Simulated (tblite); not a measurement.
## Run report: CH11SSi4, geometry relaxation (part 1 of 2)

CH11SSi4, multiplicity 2, computed with GFN2-xTB geometry optimisation, gas phase (tblite 0.8.0).

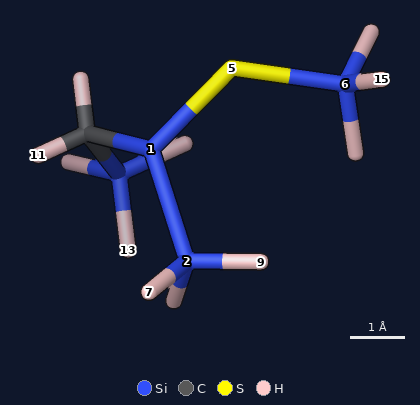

**Figure 1.** The starting structure (stick view, seen at a tilt; atoms are numbered from 1 in the order of the input). Bond lengths as drawn: C–H 1.02 to 1.04 Å, C–Si 1.83 Å, H–Si 1.40 to 1.45 Å, Si–Si 2.22 Å and S–Si 2.16 to 2.18 Å.

### The input
```
{"job": {"kind": "relax", "xc": "GFN2-xTB", "basis": "xTB"}, "charge": 0, "multiplicity": 2}
Si    -0.025379     1.081401     0.680295
Si     1.088919    -0.484003     1.789598
C     -1.843099     0.869281     0.563242
Si    -2.228099    -0.820485    -0.011668
S      0.933135     1.860178    -1.097182
Si     2.366084     0.755929    -2.312841
H      1.357220    -0.040406     3.091701
H      0.295476    -1.679250     1.862465
H      2.288973    -0.777258     1.109655
H     -2.227877     1.556635    -0.087082
H     -2.272009     1.012963     1.496849
H     -3.643677    -1.001838    -0.095332
H     -1.671551    -1.788983     0.916696
H     -1.670597    -1.035960    -1.291639
H      3.652436     1.361789    -2.187494
H      1.956802     0.768867    -3.653504
H      2.437482    -0.570352    -1.832478
```

The first line tells a small driver script what to run in tblite; the rest is the geometry in Å.

Launched with:
```bash
OMP_NUM_THREADS=1 python <driver script> task.json out
```

### What the program printed
```
step      E/eV     max force
  0    -486.26474    2.722
  1    -486.57916    1.520
  2    -486.77549    0.806
  3    -486.83927    0.558
  4    -486.88272    0.418
  5    -486.90851    0.354
  6    -486.92686    0.371
  7    -486.94223    0.351
  8    -486.95772    0.344
  9    -486.97072    0.309
 10    -486.98087    0.254
 11    -486.98981    0.206
 12    -486.99793    0.281
 13    -487.00614    0.350
 14    -487.01568    0.316
 15    -487.02646    0.277
 16    -487.03875    0.254
 17    -487.05157    0.358
 18    -487.06207    0.353
 19    -487.07031    0.244
 20    -487.07841    0.202
 21    -487.08458    0.177
 22    -487.08828    0.153
 23    -487.09087    0.132
 24    -487.09307    0.093
 25    -487.09522    0.118
 26    -487.09715    0.102
 27    -487.09873    0.106
 28    -487.10012    0.107
 29    -487.10142    0.105
 30    -487.10272    0.095
 31    -487.10407    0.100
 32    -487.10553    0.119
 33    -487.10698    0.103
 34    -487.10823    0.076
 35    -487.10931    0.070
 36    -487.11059    0.121
 37    -487.11243    0.170
 38    -487.11487    0.182
 39    -487.11747    0.136
 40    -487.11985    0.126
 41    -487.12226    0.142
 42    -487.12548    0.210
 43    -487.13022    0.253
 44    -487.13519    0.204
 45    -487.13832    0.115
 46    -487.13977    0.074
 47    -487.14060    0.069
 48    -487.14158    0.075
 49    -487.14287    0.100
 50    -487.14418    0.088
 51    -487.14520    0.095
 52    -487.14600    0.063
 53    -487.14676    0.069
 54    -487.14741    0.072
 55    -487.14804    0.067
 56    -487.14866    0.073
 57    -487.14945    0.071
 58    -487.15063    0.113
 59    -487.15212    0.118
 60    -487.15339    0.071
 61    -487.15414    0.062
 62    -487.15474    0.060
 63    -487.15557    0.089
 64    -487.15679    0.107
 65    -487.15836    0.095
 66    -487.15975    0.084
 67    -487.16069    0.070
 68    -487.16140    0.062
 69    -487.16222    0.077
 70    -487.16327    0.063
 71    -487.16488    0.086
 72    -487.16722    0.089
 73    -487.16866    0.085
 74    -487.16951    0.077
 75    -487.17013    0.061
 76    -487.17074    0.053
 77    -487.17150    0.047
 78    -487.17213    0.049
 79    -487.17258    0.049
 80    -487.17302    0.054
 81    -487.17345    0.060
 82    -487.17390    0.044
 83    -487.17428    0.037
 84    -487.17460    0.044
 85    -487.17495    0.071
 86    -487.17542    0.088
 87    -487.17620    0.080
 88    -487.17727    0.076
 89    -487.17820    0.073
 90    -487.17903    0.057
 91    -487.17977    0.071
 92    -487.18046    0.068
 93    -487.18118    0.060
 94    -487.18185    0.061
 95    -487.18260    0.063
 96    -487.18330    0.056
 97    -487.18393    0.056
 98    -487.18423    0.057
 99    -487.18471    0.042
100    -487.18513    0.052
101    -487.18570    0.066
102    -487.18637    0.069
103    -487.18717    0.077
104    -487.18805    0.121
105    -487.18880    0.091
106    -487.18994    0.083
107    -487.19115    0.057
108    -487.19200    0.063
109    -487.19251    0.073
110    -487.19284    0.069
111    -487.19320    0.046
112    -487.19352    0.055
113    -487.19384    0.051
114    -487.19409    0.038
115    -487.19430    0.035
116    -487.19452    0.040
117    -487.19471    0.037
118    -487.19486    0.028
119    -487.19501    0.028
120    -487.19518    0.029
121    -487.19540    0.048
122    -487.19564    0.052
123    -487.19589    0.049
124    -487.19608    0.037
125    -487.19621    0.020
126    -487.19631    0.027
127    -487.19644    0.036
128    -487.19664    0.043
129    -487.19693    0.044
130    -487.19727    0.043
131    -487.19760    0.040
132    -487.19793    0.046
133    -487.19836    0.066
134    -487.19898    0.079
135    -487.19969    0.069
136    -487.20030    0.047
137    -487.20080    0.054
138    -487.20127    0.078
139    -487.20178    0.093
140    -487.20242    0.089
141    -487.20305    0.062
142    -487.20359    0.045
143    -487.20387    0.036
144    -487.20404    0.034
145    -487.20415    0.026
146    -487.20427    0.029
147    -487.20439    0.025
148    -487.20448    0.033
149    -487.20454    0.028
150    -487.20460    0.027
151    -487.20470    0.035
152    -487.20485    0.036
153    -487.20503    0.038
154    -487.20519    0.031
155    -487.20531    0.025
156    -487.20544    0.026
157    -487.20560    0.034
158    -487.20582    0.054
159    -487.20608    0.057
160    -487.20635    0.048
161    -487.20664    0.046
162    -487.20693    0.042
163    -487.20716    0.050
164    -487.20731    0.041
165    -487.20744    0.035
166    -487.20758    0.031
167    -487.20780    0.029
168    -487.20798    0.040
169    -487.20818    0.044
170    -487.20840    0.044
171    -487.20870    0.049
172    -487.20907    0.059
173    -487.20946    0.063
174    -487.20966    0.066
175    -487.21005    0.046
176    -487.21028    0.035
177    -487.21064    0.041
178    -487.21099    0.051
179    -487.21140    0.066
180    -487.21172    0.055
181    -487.21197    0.036
182    -487.21212    0.031
183    -487.21223    0.028
184    -487.21231    0.029
185    -487.21236    0.022
186    -487.21240    0.016
187    -487.21243    0.014
188    -487.21245    0.014
189    -487.21247    0.013
190    -487.21249    0.012
191    -487.21252    0.015
192    -487.21256    0.024
193    -487.21259    0.024
194    -487.21262    0.014
195    -487.21264    0.009
196    -487.21266    0.013
197    -487.21268    0.019
198    -487.21271    0.020
199    -487.21273    0.014
200    -487.21274    0.012
201    -487.21274    0.012
202    -487.21310    0.008
```

### Trajectory as extended XYZ (Å, eV, eV/Å), 27 frames, from step=0 to step=202
```
17
Properties=species:S:1:pos:R:3:forces:R:3 step=0 energy=-486.26474
Si   -0.0254    1.0814    0.6803    1.4150   1.4010   0.1260
Si    1.0889   -0.4840    1.7896   -0.2890  -0.5530  -0.3730
C    -1.8431    0.8693    0.5632    0.6420  -0.6740   0.0990
Si   -2.2281   -0.8205   -0.0117   -0.5610  -1.4770   0.0600
S     0.9331    1.8602   -1.0972    0.1630   0.0790  -0.6860
Si    2.3661    0.7559   -2.3128   -0.3080   0.5090   1.0640
H     1.3572   -0.0404    3.0917    0.3150   0.4050   1.3610
H     0.2955   -1.6793    1.8625   -0.1030  -0.6060   0.2030
H     2.2890   -0.7773    1.1097    1.1110  -0.3640  -0.4420
H    -2.2279    1.5566   -0.0871   -1.1420   1.8440  -1.6430
H    -2.2720    1.0130    1.4968   -0.7870   0.3880   1.7500
H    -3.6437   -1.0018   -0.0953   -0.7600  -0.1140  -0.0070
H    -1.6716   -1.7890    0.9167   -0.0650  -0.1940   0.1370
H    -1.6706   -1.0360   -1.2916    0.4880  -0.1880  -1.0810
H     3.6524    1.3618   -2.1875    0.5030   0.4360   0.1740
H     1.9568    0.7689   -3.6535   -0.5650   0.1250  -1.1840
H     2.4375   -0.5704   -1.8325   -0.0570  -1.0160   0.4420
17
Properties=species:S:1:pos:R:3:forces:R:3 step=8 energy=-486.95772
Si    0.0525    1.2489    0.7457    0.2410  -0.0330  -0.2420
Si    1.1326   -0.5050    1.7938   -0.0590   0.1140  -0.1160
C    -1.8207    0.8923    0.5419    0.0330   0.0250   0.0140
Si   -2.2660   -0.8596   -0.0524   -0.0250  -0.1180  -0.0370
S     0.9089    1.9052   -1.2332   -0.1670  -0.1720   0.1040
Si    2.3687    0.7356   -2.2878   -0.2020   0.1370   0.2220
H     1.3931   -0.0554    3.1599    0.0970  -0.0290   0.0680
H     0.3513   -1.7433    1.9077    0.1490   0.0180   0.0230
H     2.3859   -0.8430    1.1198    0.0660  -0.0500   0.0790
H    -2.2909    1.6158   -0.1152    0.0400   0.1400  -0.2090
H    -2.2872    1.0528    1.5111   -0.0130  -0.0330   0.1660
H    -3.7227   -1.0355   -0.1046    0.0730   0.0470  -0.0470
H    -1.7249   -1.8317    0.9089   -0.1130   0.0260  -0.0780
H    -1.6525   -1.0753   -1.3635   -0.0550  -0.0280  -0.0180
H     3.6533    1.4036   -2.1476    0.0250   0.0110   0.0720
H     1.9054    0.7903   -3.6616   -0.0450  -0.0210  -0.0800
H     2.4077   -0.6274   -1.7814   -0.0470  -0.0340   0.0790
17
Properties=species:S:1:pos:R:3:forces:R:3 step=16 energy=-487.03875
Si    0.0803    1.2263    0.7072    0.2350  -0.0380   0.0660
Si    1.2001   -0.4805    1.7903   -0.0070  -0.0730  -0.0690
C    -1.7958    0.9147    0.5156    0.0740  -0.2410  -0.0290
Si   -2.2721   -0.8380   -0.0913   -0.1060  -0.1730  -0.0520
S     0.7390    1.8716   -1.3066    0.0470  -0.1180  -0.0400
Si    2.3041    0.7425   -2.2344   -0.1700   0.1060   0.1430
H     1.4754   -0.0727    3.1668    0.0230   0.1260   0.0500
H     0.4795   -1.7483    1.9298   -0.0740  -0.0390  -0.0180
H     2.4727   -0.8844    1.1965    0.1310   0.0660  -0.0600
H    -2.2153    1.6570   -0.1653   -0.0410  -0.0290   0.1200
H    -2.2373    1.0575    1.5033   -0.1330   0.0800  -0.1060
H    -3.7353   -0.9890   -0.1653    0.1120   0.1160  -0.0320
H    -1.8100   -1.8570    0.8751   -0.0050   0.1930  -0.1290
H    -1.6891   -1.1113   -1.4157   -0.0390   0.0700   0.1630
H     3.5845    1.4075   -2.0509    0.0060   0.0580   0.0840
H     1.8764    0.7802   -3.6160   -0.0010  -0.0380  -0.1710
H     2.3371   -0.6076   -1.6979   -0.0530  -0.0650   0.0810
17
Properties=species:S:1:pos:R:3:forces:R:3 step=24 energy=-487.09307
Si    0.1321    1.1686    0.7037   -0.0230   0.0240   0.0770
Si    1.2867   -0.5116    1.7912   -0.0210   0.0320  -0.0730
C    -1.7502    0.8865    0.5098   -0.0840  -0.0370   0.0100
Si   -2.2970   -0.8270   -0.1287   -0.0070  -0.0710  -0.0280
S     0.5990    1.8172   -1.3569    0.0670  -0.0250  -0.0360
Si    2.2305    0.7449   -2.1983   -0.0390   0.0070   0.0460
H     1.5386   -0.0239    3.1524   -0.0140   0.0070  -0.0150
H     0.5386   -1.7666    1.9301    0.0570  -0.0030   0.0060
H     2.5899   -0.8696    1.2248    0.0070   0.0040  -0.0220
H    -2.1384    1.6437   -0.1711    0.0120   0.0300  -0.0430
H    -2.2436    1.0616    1.4647    0.0020  -0.0160   0.0890
H    -3.7612   -0.8884   -0.2349    0.0810   0.0370   0.0100
H    -1.8466   -1.8380    0.8403   -0.0400   0.0310  -0.0510
H    -1.7072   -1.1129   -1.4404   -0.0030   0.0350   0.0540
H     3.4897    1.4265   -1.9308   -0.0180   0.0450   0.0310
H     1.8847    0.7436   -3.6077    0.0470  -0.0380  -0.0540
H     2.2485   -0.5861   -1.6071   -0.0220  -0.0630  -0.0010
17
Properties=species:S:1:pos:R:3:forces:R:3 step=32 energy=-487.10553
Si    0.1169    1.1785    0.7157    0.0900  -0.0690   0.0370
Si    1.3093   -0.5017    1.7646   -0.0110  -0.0030  -0.0070
C    -1.7600    0.8806    0.5244    0.0020   0.0370   0.0150
Si   -2.2977   -0.8230   -0.1394   -0.0130  -0.0180  -0.0040
S     0.5718    1.7944   -1.3599    0.0450  -0.0340  -0.0970
Si    2.2148    0.7228   -2.1839   -0.0370   0.0310   0.0500
H     1.5450   -0.0066    3.1258    0.0180   0.0080   0.0030
H     0.5994   -1.7780    1.9270    0.0280   0.0210  -0.0340
H     2.6214   -0.8553    1.2081   -0.0420   0.0500  -0.0190
H    -2.1290    1.6427   -0.1614   -0.0760   0.0320  -0.0130
H    -2.2559    1.0530    1.4788   -0.0230  -0.0150   0.0450
H    -3.7586   -0.8400   -0.2537    0.0080  -0.0140  -0.0170
H    -1.8741   -1.8483    0.8220   -0.0130  -0.0010  -0.0210
H    -1.6935   -1.0924   -1.4456    0.0010   0.0180   0.0270
H     3.4385    1.4532   -1.8744   -0.0070  -0.0450   0.0150
H     1.9344    0.7013   -3.6117    0.0090  -0.0060   0.0370
H     2.2116   -0.6127   -1.5950    0.0220   0.0090  -0.0180
17
Properties=species:S:1:pos:R:3:forces:R:3 step=40 energy=-487.11985
Si    0.1062    1.1751    0.6951   -0.0400  -0.0110   0.0470
Si    1.3374   -0.4873    1.7429   -0.0580   0.0510  -0.0990
C    -1.7858    0.8982    0.5582    0.0540  -0.0260   0.0180
Si   -2.3043   -0.7958   -0.1431   -0.0310  -0.0310  -0.0310
S     0.5074    1.7396   -1.4141    0.0270  -0.0990  -0.0150
Si    2.2029    0.6861   -2.1425    0.0000  -0.0010   0.0080
H     1.5789    0.0247    3.0991   -0.0080  -0.0530  -0.0390
H     0.7032   -1.8071    1.8805    0.0190   0.0560   0.0200
H     2.6447   -0.7626    1.1332   -0.0180   0.0550   0.0210
H    -2.1916    1.6640   -0.1063    0.0240   0.0030   0.0710
H    -2.2659    1.0307    1.5285    0.0560   0.0310   0.0000
H    -3.7555   -0.7975   -0.3064   -0.0950  -0.0190  -0.0210
H    -1.9276   -1.8710    0.7790    0.0280   0.0190   0.0570
H    -1.6617   -1.0364   -1.4308    0.0370   0.0030  -0.0680
H     3.3939    1.4334   -1.7605    0.0190  -0.0410   0.0230
H     2.0157    0.6386   -3.5814   -0.0170   0.0530  -0.0400
H     2.1964   -0.6640   -1.5901    0.0030   0.0100   0.0500
17
Properties=species:S:1:pos:R:3:forces:R:3 step=48 energy=-487.14158
Si    0.0745    1.1887    0.6663   -0.0520  -0.0190   0.0050
Si    1.3481   -0.4491    1.6821   -0.0260   0.0420  -0.0300
C    -1.8186    0.8979    0.6094    0.0610   0.0230   0.0050
Si   -2.3350   -0.7716   -0.1638    0.0220   0.0450   0.0400
S     0.4349    1.6080   -1.4816    0.0190  -0.0210  -0.0150
Si    2.2132    0.6262   -2.1059   -0.0170  -0.0140   0.0330
H     1.6067    0.0283    3.0414   -0.0250   0.0190   0.0680
H     0.8231   -1.8124    1.8221   -0.0100  -0.0080  -0.0240
H     2.6546   -0.5921    1.0359    0.0470  -0.0030  -0.0130
H    -2.2625    1.6915    0.0058    0.0120  -0.0020   0.0210
H    -2.2384    0.9984    1.6114    0.0110  -0.0540  -0.0300
H    -3.7815   -0.7751   -0.3850   -0.0150  -0.0090  -0.0140
H    -1.9768   -1.8619    0.7502    0.0010   0.0110   0.0350
H    -1.6172   -0.9586   -1.4228   -0.0370  -0.0190  -0.0390
H     3.3684    1.3646   -1.6115   -0.0080   0.0050  -0.0120
H     2.1046    0.6108   -3.5535    0.0180   0.0450  -0.0190
H     2.1961   -0.7251   -1.5593   -0.0020  -0.0410  -0.0110
17
Properties=species:S:1:pos:R:3:forces:R:3 step=56 energy=-487.14866
Si    0.0712    1.1953    0.6581   -0.0430   0.0280  -0.0270
Si    1.3554   -0.4265    1.6741   -0.0150  -0.0060  -0.0130
C    -1.8185    0.8985    0.6197    0.0070  -0.0050   0.0040
Si   -2.3397   -0.7625   -0.1664   -0.0020   0.0120   0.0080
S     0.4238    1.5635   -1.4990    0.0350  -0.0250  -0.0070
Si    2.2202    0.5951   -2.0978   -0.0020   0.0360  -0.0070
H     1.5806    0.0323    3.0471    0.0000   0.0050   0.0260
H     0.8443   -1.7983    1.7808    0.0020  -0.0160  -0.0110
H     2.6625   -0.5412    1.0196    0.0340   0.0090   0.0410
H    -2.2796    1.7062    0.0492    0.0060  -0.0180   0.0170
H    -2.2230    0.9568    1.6309    0.0170   0.0160  -0.0060
H    -3.7840   -0.7771   -0.4028   -0.0230   0.0110   0.0240
H    -1.9836   -1.8362    0.7700    0.0020   0.0000  -0.0150
H    -1.6424   -0.9550   -1.4356    0.0050  -0.0270  -0.0120
H     3.3627    1.3446   -1.5835   -0.0370  -0.0420   0.0160
H     2.1428    0.6422   -3.5491    0.0100  -0.0180   0.0250
H     2.2014   -0.7692   -1.5742    0.0020   0.0420  -0.0600
17
Properties=species:S:1:pos:R:3:forces:R:3 step=64 energy=-487.15679
Si    0.0739    1.2029    0.6330   -0.0450   0.0010  -0.0300
Si    1.3702   -0.3977    1.6671    0.0740  -0.0740   0.0210
C    -1.8144    0.8951    0.6271    0.0040  -0.0010  -0.0040
Si   -2.3589   -0.7529   -0.1790    0.0160   0.0350   0.0540
S     0.3978    1.5102   -1.5369   -0.0450   0.0340  -0.0020
Si    2.2176    0.5800   -2.0986    0.0890  -0.0230  -0.0450
H     1.5453    0.0377    3.0592   -0.0460  -0.0170  -0.0380
H     0.8935   -1.7894    1.7177    0.0200   0.0510   0.0080
H     2.7139   -0.4717    1.0735   -0.0490   0.0260   0.0250
H    -2.2970    1.7172    0.0956    0.0160  -0.0350   0.0110
H    -2.1849    0.9247    1.6536   -0.0010   0.0110  -0.0380
H    -3.8069   -0.7460   -0.3949   -0.0100   0.0120   0.0180
H    -2.0012   -1.8173    0.7657   -0.0050  -0.0440  -0.0040
H    -1.6809   -0.9853   -1.4528   -0.0010   0.0250   0.0120
H     3.3308    1.3048   -1.4955   -0.0200  -0.0140  -0.0070
H     2.1998    0.6620   -3.5493    0.0140   0.0310   0.0100
H     2.1958   -0.8059   -1.6441   -0.0110  -0.0150   0.0100
17
Properties=species:S:1:pos:R:3:forces:R:3 step=72 energy=-487.16722
Si    0.0720    1.1989    0.5533    0.0160   0.0540   0.0370
Si    1.3909   -0.3455    1.6380    0.0180  -0.0160   0.0570
C    -1.8100    0.8862    0.6517    0.0430  -0.0500  -0.0250
Si   -2.3939   -0.7442   -0.1558   -0.0260  -0.0260   0.0060
S     0.3687    1.4119   -1.6295   -0.0370   0.0050   0.0030
Si    2.2399    0.5321   -2.1148    0.0060  -0.0160  -0.0150
H     1.4087    0.0248    3.0579   -0.0330   0.0280  -0.0280
H     1.0106   -1.7609    1.6065    0.0070  -0.0770  -0.0170
H     2.7776   -0.2930    1.1628    0.0000   0.0110  -0.0140
H    -2.3340    1.7143    0.1791   -0.0160   0.0410  -0.0780
H    -2.1169    0.8894    1.6970    0.0170   0.0070   0.0470
H    -3.8446   -0.6859   -0.3399   -0.0250  -0.0150   0.0130
H    -2.0460   -1.8451    0.7505   -0.0010  -0.0020   0.0180
H    -1.7479   -0.9772   -1.4449   -0.0020   0.0310  -0.0070
H     3.2824    1.2003   -1.3487    0.0300   0.0230   0.0010
H     2.3464    0.7490   -3.5465    0.0140   0.0130  -0.0030
H     2.1901   -0.8862   -1.7752   -0.0120  -0.0100   0.0050
17
Properties=species:S:1:pos:R:3:forces:R:3 step=80 energy=-487.17302
Si    0.0882    1.2043    0.5442   -0.0060  -0.0290  -0.0240
Si    1.3815   -0.3527    1.6464    0.0050   0.0090   0.0130
C    -1.7924    0.8789    0.6438    0.0060  -0.0100  -0.0070
Si   -2.4051   -0.7581   -0.1329    0.0010   0.0190   0.0130
S     0.3779    1.4081   -1.6429   -0.0450   0.0160   0.0260
Si    2.2504    0.5369   -2.1337    0.0290  -0.0050  -0.0110
H     1.3226    0.0251    3.0641   -0.0030  -0.0210  -0.0340
H     1.0321   -1.7782    1.5829    0.0220  -0.0110   0.0030
H     2.7822   -0.2642    1.2158   -0.0190   0.0020   0.0110
H    -2.3205    1.6940    0.1496    0.0100   0.0300  -0.0210
H    -2.0892    0.9109    1.6925   -0.0240  -0.0040   0.0080
H    -3.8628   -0.6916   -0.2754    0.0220  -0.0170   0.0050
H    -2.0505   -1.8689    0.7603    0.0130   0.0270   0.0020
H    -1.7828   -0.9671   -1.4387   -0.0260  -0.0030   0.0070
H     3.2968    1.1793   -1.3506    0.0180   0.0190   0.0230
H     2.3808    0.8000   -3.5556   -0.0020  -0.0070  -0.0140
H     2.1849   -0.8882   -1.8286    0.0000  -0.0150   0.0010
```

Run time: the GFN2-xTB geometry optimisation behind this (17 atoms in its input) took 22 s on one thread of Arm Neoverse N1. The host was shared, so the time is rough.
